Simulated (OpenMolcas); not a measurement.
# MP2/MINI run of BH5S (B(H2S)H3)

Aim: an energy scan of BH5S (B(H2S)H3). 

Program for the calculation: OpenMolcas 26.06.

4 further runs of the same task are left out: 4 set aside as unsound or not needed.

## Step 1: The system as given

The species is BH5S (7 atoms), meant as a singlet with charge 0. SMILES: `[H]B([H])([H])<-S`. Geometry: relaxed at GFN2-xTB.

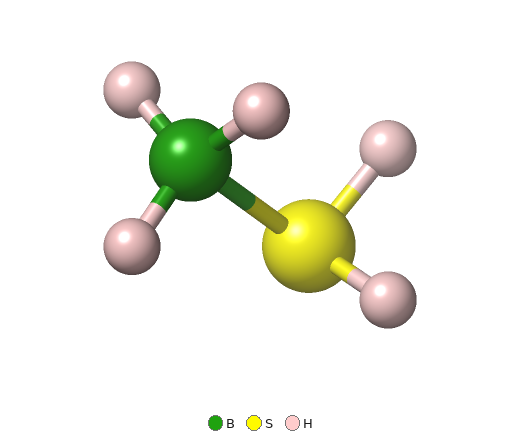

Viewed from a chosen angle; boron green, sulfur yellow, hydrogen pink.

## Step 2: An energy scan at MP2/MINI

Contents of job.inp:

```
* BH5S MP2
>>> ForEach K in (1, 2, 3, 4, 5, 6, 7)
&GATEWAY
BasLib
$CurrDir
Coord
$CurrDir/point$K.xyz
Basis
MINI
Group
NoSym
&SEWARD
&SCF
PrOrbitals
0
&MBPT2
Frozen
6
>>> EndDo
```

The basis set MINI is read from a file made from the Basis Set Exchange's data (not shown).

The run is started by

```console
$ export MOLCAS_MEM=1860
$ pymolcas job.inp > job.log
```

Standard output:

```text
--- Start Module: gateway ---

                                              &GATEWAY

                       available to each process: 1.9 GB of memory, 1 thread

 Basis Set     1 Label: B.MINI
 Basis set is read from library:.
 basistype.tbl is not found

 Basis Set     2 Label: S.MINI
 Basis set is read from library:.
 basistype.tbl is not found

 Basis Set     3 Label: H.MINI
 Basis set is read from library:.
 basistype.tbl is not found

++    Symmetry information:
      ---------------------

                    Character Table for C1

                             E
                    a        1  x, y, xy, Rz, z, xz, Ry, yz, Rx, I
--

++    Basis set information:
      ----------------------

      Basis set label: B.MINI.........

      Electronic valence basis set:
      ------------------
      Associated Effective Charge   5.000000 au
      Associated Actual Charge      5.000000 au
      Nuclear Model: Point charge

      Shell  nPrim  nBasis  Cartesian Spherical Contaminant
         s       6       2        X
         p       3       1        X

      Basis set label: S.MINI.........

      Electronic valence basis set:
      ------------------
      Associated Effective Charge  16.000000 au
      Associated Actual Charge     16.000000 au
      Nuclear Model: Point charge

      Shell  nPrim  nBasis  Cartesian Spherical Contaminant
         s       9       3        X
         p       6       2        X

      Basis set label: H.MINI.........

      Electronic valence basis set:
      ------------------
      Associated Effective Charge   1.000000 au
      Associated Actual Charge      1.000000 au
      Nuclear Model: Point charge

      Shell  nPrim  nBasis  Cartesian Spherical Contaminant
         s       3       1        X
--

++    Molecular structure info:
      -------------------------

                    ************************************************
                    **** Cartesian Coordinates / bohr, angstrom ****
                    ************************************************

     Center  Label                x              y              z                     x              y              z
        1      B1              -0.124308      -0.325709      -1.489493             -0.065781      -0.172358      -0.788206
        2      S2              -0.112176      -0.352298       2.364641             -0.059361      -0.186428       1.251314
        3      H3               0.591180       2.045424       2.728583              0.312839       1.082392       1.443904
        4      H4              -2.181557       0.127916       2.673679             -1.154430       0.067690       1.414850
        5      H5               2.053715      -0.325218      -1.978044              1.086779      -0.172098      -1.046736
        6      H6              -1.221540       1.557988      -1.989647             -0.646411       0.824452      -1.052876
        7      H7              -1.198296      -2.219234      -1.982221             -0.634111      -1.174368      -1.048946

                    ***************************************
                    *    InterNuclear Distances / bohr    *
                    ***************************************

               1 B1            2 S2            3 H3            4 H4            5 H5            6 H6
    1 B1       0.000000
    2 S2       3.854245        0.000000
    3 H3       4.891459        2.525121        0.000000
    4 H4       4.665839        2.146729        3.371635        0.000000
    5 H5       2.232144        4.852909        5.469122        6.307248        0.000000
    6 H6       2.236602        4.882592        5.077917        4.971253        3.778081        0.000000
    7 H7       2.231964        4.853896        6.601606        5.305970        3.763361        3.777301

               7 H7
    7 H7       0.000000

                    *******************************************
                    *    InterNuclear Distances / angstrom    *
                    *******************************************

               1 B1            2 S2            3 H3            4 H4            5 H5            6 H6
    1 B1       0.000000
    2 S2       2.039579        0.000000
    3 H3       2.588449        1.336236        0.000000
    4 H4       2.469056        1.136000        1.784192        0.000000
    5 H5       1.181200        2.568049        2.894135        3.337652        0.000000
    6 H6       1.183559        2.583756        2.687118        2.630674        1.999274        0.000000
    7 H7       1.181105        2.568571        3.493420        2.807798        1.991485        1.998862

               7 H7
    7 H7       0.000000

                    **************************************
                    *    Valence Bond Angles / degree    *
                    **************************************
                          Atom centers                 Phi
                      5 H5       1 B1       6 H6       115.44
                      5 H5       1 B1       7 H7       114.92
                      6 H6       1 B1       7 H7       115.41
                      3 H3       2 S2       4 H4        92.03
--

            Nuclear Potential Energy             55.39680664 au

--- Stop Module: gateway /rc=_RC_ALL_IS_WELL_ ---

--- Start Module: seward ---

                                              &SEWARD

                       available to each process: 1.9 GB of memory, 1 thread

[... 44 lines left out ...]
      Nuclear repulsion energy =   55.39680664
[... 41 lines left out ...]
                                   SCF        iterations: Energy and convergence statistics
[... 16 lines left out ...]
 *                                             SCF/KS-DFT Program, Final results                                             *
[... 37 lines left out ...]
      Dipole Moment (debye):
[... 35 lines left out ...]
      Nuclear repulsion energy =   55.39680664
[... 32 lines left out ...]
       Second-order correlation energy      =       -0.0545394068 a.u.
[... 2 lines left out ...]
       Reference weight ( Cref**2 )         =        0.97315
[... 242 lines left out ...]
++ Convergence information
[... 12 lines left out ...]
       Convergence after   7 Iterations
[... 4 lines left out ...]
 *                                                       Final Results                                                       *
[... 56 lines left out ...]
WARNING!
[... 47 lines left out ...]
       SCF energy                           =     -422.7054432307 a.u.
[... 2 lines left out ...]
       Total energy                         =     -422.7609447777 a.u.
[... 202 lines left out ...]
      Nuclear repulsion energy =   54.55116116
[... 41 lines left out ...]
                                   SCF        iterations: Energy and convergence statistics
[... 15 lines left out ...]
 *                                             SCF/KS-DFT Program, Final results                                             *
[... 37 lines left out ...]
      Dipole Moment (debye):
[... 35 lines left out ...]
      Nuclear repulsion energy =   54.55116116
[... 32 lines left out ...]
       Second-order correlation energy      =       -0.0565401981 a.u.
[... 2 lines left out ...]
       Reference weight ( Cref**2 )         =        0.97161
[... 242 lines left out ...]
++ Convergence information
[... 12 lines left out ...]
       Convergence after   7 Iterations
[... 4 lines left out ...]
 *                                                       Final Results                                                       *
[... 56 lines left out ...]
WARNING!
[... 47 lines left out ...]
       SCF energy                           =     -422.7455599188 a.u.
[... 2 lines left out ...]
       Total energy                         =     -422.8032157203 a.u.
[... 202 lines left out ...]
      Nuclear repulsion energy =   53.86103913
[... 41 lines left out ...]
                                   SCF        iterations: Energy and convergence statistics
[... 15 lines left out ...]
 *                                             SCF/KS-DFT Program, Final results                                             *
[... 37 lines left out ...]
      Dipole Moment (debye):
[... 35 lines left out ...]
      Nuclear repulsion energy =   53.86103913
[... 32 lines left out ...]
       Second-order correlation energy      =       -0.0588304988 a.u.
[... 2 lines left out ...]
       Reference weight ( Cref**2 )         =        0.96962
[... 242 lines left out ...]
++ Convergence information
[... 12 lines left out ...]
       Convergence after   7 Iterations
[... 4 lines left out ...]
 *                                                       Final Results                                                       *
[... 56 lines left out ...]
WARNING!
[... 47 lines left out ...]
       SCF energy                           =     -422.7571249857 a.u.
[... 2 lines left out ...]
       Total energy                         =     -422.8172252548 a.u.
[... 201 lines left out ...]
      Nuclear repulsion energy =   53.01920304
[... 34 lines left out ...]
      All orbitals punched on: SCFORB
--

      Input vectors read from INPORB
      Orbital file label: * SCF orbitals

++ Convergence information
                                   SCF        iterations: Energy and convergence statistics

Iter     Tot. SCF        One-elec.       Two-elec.     Energy      Max Dij or  Max Fij      DNorm      TNorm      AccCon     Time
         Energy          Energy          Energy        Change      Delta Norm                                                in Sec.
   1  -422.752044237  -684.792384314   209.021137040   0.00E+00    1.37E-02*   4.98E-02*    7.44E+00   7.38E+01   None         0.
   2  -422.752425446  -684.828441102   209.056812618  -3.81E-04*   3.84E-03*   1.37E-03*    6.60E-02   7.38E+01   EDIIS        0.
   3  -422.752453900  -684.822657319   209.051000381  -2.85E-05*   5.43E-04*   8.33E-04*    9.69E-03   7.38E+01   c2DIIS       0.
   4  -422.752458476  -684.822601080   209.050939567  -4.58E-06*   2.17E-04    7.25E-05     2.59E-03   7.38E+01   QNRc2DIIS    0.
   5  -422.752458564  -684.822295426   209.050633825  -8.75E-08*   1.78E-04    3.19E-05     4.13E-04   7.38E+01   QNRc2DIIS    0.
   6  -422.752458586  -684.822343302   209.050681679  -2.21E-08*   1.13E-05    3.46E-06     1.16E-04   7.38E+01   QNRc2DIIS    0.
   7  -422.752458586  -684.822310145   209.050648521  -1.81E-10    4.39E-06    1.07E-06     1.88E-05   7.38E+01   QNRc2DIIS    0.

       Convergence after   7 Iterations
--

 *****************************************************************************************************************************
 *                                             SCF/KS-DFT Program, Final results                                             *
 *                                                       Final Results                                                       *
 *****************************************************************************************************************************

::    Total SCF energy                               -422.7524585860
      One-electron energy                            -684.8223101447
      Two-electron energy                             209.0506485213
      Nuclear repulsion energy                         53.0192030374
      Kinetic energy (interpolated)                   420.3724764617
      Virial theorem                                    1.0056616031
      Total spin, S(S+1)                                0.0000000000
      Total spin, S                                     0.0000000000
      Max non-diagonal density matrix element           0.0000060364
      Max non-diagonal Fock matrix element              0.0000006959

      No orbitals printed

++    Molecular charges:
      ------------------

      Mulliken charges per centre
      ---------------------------

                B1      S2      H3      H4      H5      H6      H7
      Total    5.3893 15.9908  0.8380  0.7982  0.9892  1.0039  0.9906

      N-E     -0.3893  0.0092  0.1620  0.2018  0.0108 -0.0039  0.0094

      Total electronic charge=   26.000000

      Total            charge=   -0.000000
--

++    Molecular properties:
      ---------------------

      Charge (e):
                      =   -0.0000
      Dipole Moment (debye):
      Origin of the operator (angstrom)=    0.3653   -0.2529    0.5804
                   X= -1.2711E+00               Y=  1.6243E+00               Z=  4.2065E+00           Total=  4.6849E+00
      Quadrupole Moment (debye*angstrom):
      Origin of the operator (angstrom)=    0.3653   -0.2529    0.5804
                  XX= -2.6207E+01              XY=  7.4411E-02              XZ= -1.2245E+00              YY= -2.7837E+01
                  YZ=  1.5074E+00              ZZ= -3.3500E+01
      In traceless form (debye*angstrom)
                  XX=  4.4609E+00              XY=  1.1162E-01              XZ= -1.8368E+00              YY=  2.0169E+00
                  YZ=  2.2612E+00              ZZ= -6.4778E+00
--

--- Stop Module: scf /rc=_RC_ALL_IS_WELL_ ---

--- Start Module: mbpt2 ---

                                               &MBPT2

                       available to each process: 1.9 GB of memory, 1 thread

WARNING!
Default frozen orbitals as non valence orbitals is overwritten by user input.
Default values:   6

      Cartesian coordinates in angstrom:
      -----------------------------------------------------
      No.  Label        X            Y            Z
      -----------------------------------------------------
       1   B1         0.38535700  -0.27704700  -0.85557900
       2   S2         0.39177700  -0.29111700   1.18394100
       3   H3         0.76397700   0.97770300   1.37653100
       4   H4        -1.15443000   0.06769000   1.41485000
       5   H5         1.53791700  -0.27678700  -1.11410900
       6   H6        -0.19527300   0.71976300  -1.12024900
       7   H7        -0.18297300  -1.27905700  -1.11631900
      -----------------------------------------------------
      Nuclear repulsion energy =   53.01920304

      Contents of RUNFILE file:
      -------------------------

      Symmetry species                           1
                                                 a
      Number of basis functions                 19
      Frozen occupied orbitals                   6
      Active occupied orbitals                   7
      Active external orbitals                   6
      Deleted external orbitals                  0

      Reference numbers of frozen occupied orbitals according to the original input sequence
      symmetry species 1                        1  2  3  4  5  6

      Energies of the active occupied orbitals

      symmetry species 1                    -1.108458     -0.762001     -0.648561     -0.591998     -0.519523
                                            -0.498533     -0.486610

      Energies of the active external orbitals

      symmetry species 1                     0.064221      0.189964      0.198927      0.522161      0.526379
                                             0.561616

      ********************************************************************************************************
      *                                               Results                                                *
      ********************************************************************************************************

 Conventional algorithm used...

       SCF energy                           =     -422.7524585860 a.u.
       Second-order correlation energy      =       -0.0628738961 a.u.

       Total energy                         =     -422.8153324821 a.u.
       Reference weight ( Cref**2 )         =        0.96556

::    Total MBPT2 energy                             -422.8153324821

       Zeroth-order energy (E0)             =     -213.7018100647 a.u.

       Shanks-type energy S1(E)             =     -422.8153513977 a.u.

       Data processing and timing information:

       Section                                              time(sec)
                                                          CPU  Elapsed

      Input data processing                              0.02      0.03
      Transformation of integrals                        0.01      0.01
      MBPT2 calculations (BJAI)                          0.00      0.00
      Total MBPT2 calculations                           0.03      0.04

--- Stop Module: mbpt2 /rc=_RC_ALL_IS_WELL_ ---

>>> END FOREACH

.##################.
.# Happy landing! #.
.##################.

    Timing: Wall=9.82 User=7.38 System=2.38
```

It took 10 s on 1 thread of Arm Neoverse V1, shared host; peak memory 0.37 GiB.

The scan, from its lowest point:

```tsv
H4–S2 (Å)	energy (kJ/mol)
1.136	246.8
1.203	147.8
1.270	80.3
1.337	36.8
1.403	11.7
1.470	0.0
1.604	5.0
```

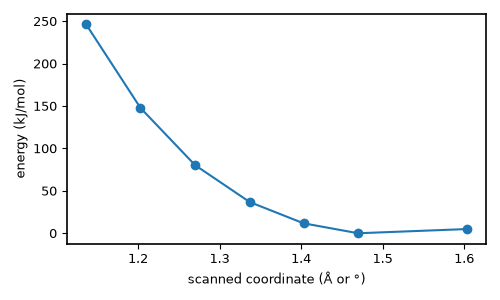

Energy along the scan.

## Step 3: Results

Level: MP2/MINI, 6 core orbitals frozen.

| quantity | value |
| --- | --- |
| lowest energy of the scan | -422.81723 Eh |
